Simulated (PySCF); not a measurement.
# C$_{6}$H$_{7}$Al (SMILES [AlH2][c]1ccccc1): what the fields show

| atom | x (Å) | y (Å) | z (Å) |
| --- | --- | --- | --- |
| Al | 2.7164 | -0.1237 | -0.0048 |
| C | 0.7703 | -0.0356 | -0.0019 |
| C | -0.0149 | -1.2010 | 0.0899 |
| C | -1.4075 | -1.1421 | 0.0913 |
| C | -2.0499 | 0.0929 | 0.0007 |
| C | -1.2980 | 1.2643 | -0.0914 |
| C | 0.0943 | 1.1966 | -0.0924 |
| H | 3.5530 | 1.2263 | -0.1123 |
| H | 3.4350 | -1.5404 | 0.0997 |
| H | 0.4715 | -2.1796 | 0.1615 |
| H | -1.9961 | -2.0604 | 0.1628 |
| H | -3.1419 | 0.1426 | 0.0015 |
| H | -1.8009 | 2.2323 | -0.1621 |
| H | 0.6671 | 2.1272 | -0.1648 |

Geometry: PBE0-D3(BJ)/def2-SVP.

The calculation used PBE0/pcSseg-1, SCF density, gas phase, non-relativistic in PySCF 2.14.0.

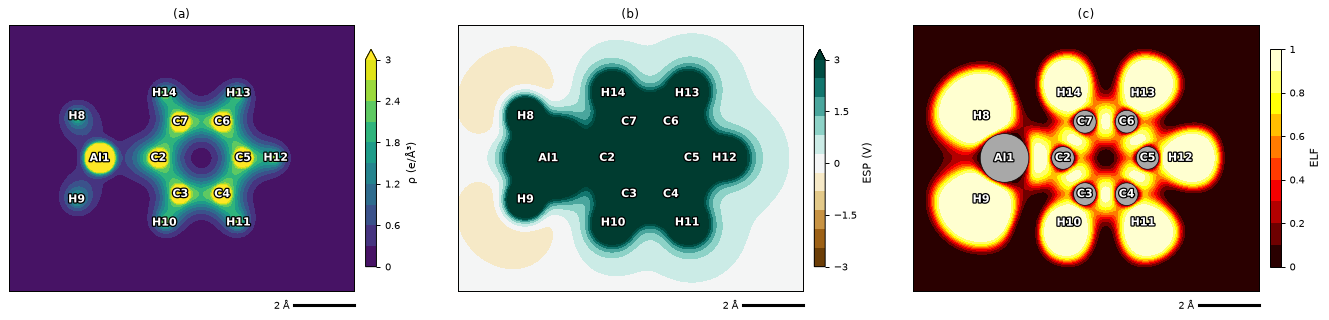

Figure 1. (a) electron density; (b) electrostatic potential; (c) electron localisation function on the molecular plane. Grey discs cover the atomic cores in the ELF map.

What does the map show?

- The plane passes through Al, C and H nuclei.
- C–C (1.39 Å): ρ at the midpoint is about 2.1 e/Å³; the ELF peaks at about 0.95 between the atoms: a covalent bond.
- C–Al (1.95 Å): the density is about 0.73 e/Å³ at the midpoint; the ELF peaks at about 0.95 between the atoms: a shared but strongly polarised pair.
- C–H (1.09 Å): ρ at the midpoint is about 2 e/Å³; the ELF climbs to about 1 towards the hydrogen, as it does in any bond to H: a covalent bond by its length.
- Al–H (1.59 Å): ρ is about 0.54 e/Å³ halfway; the ELF climbs to about 1 towards the hydrogen.
- In this plane, outside the dense part of the molecule, the potential is most negative (−0.6 V) near H8 and H9.

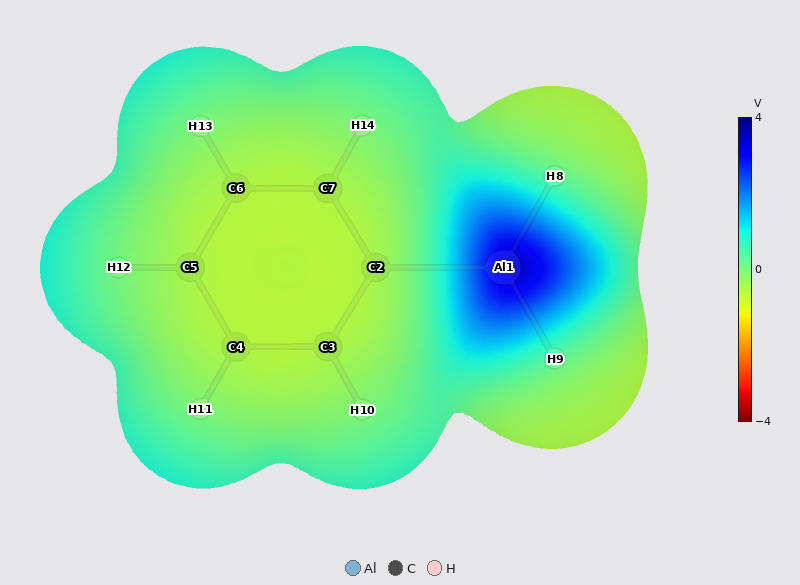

Figure 2. The molecular electrostatic potential painted on the density surface at 0.002 e/bohr³, seen across its widest extent; red is negative and blue positive.

Where is the surface potential most negative and most positive?

The most negative region (about −0.7 V) lies over the π face of the C atoms, the most positive (about +3.2 V) over Al1.

How polar is the molecule by this calculation?

Its dipole moment is 1.05 D.

The PBE0/pcSseg-1 NMR shielding run behind this (14 atoms in its input) needed 57 s (wall time) on one thread of AMD EPYC 7571, with a peak memory of 0.95 GiB. The host was shared with other jobs, which can slow a run.
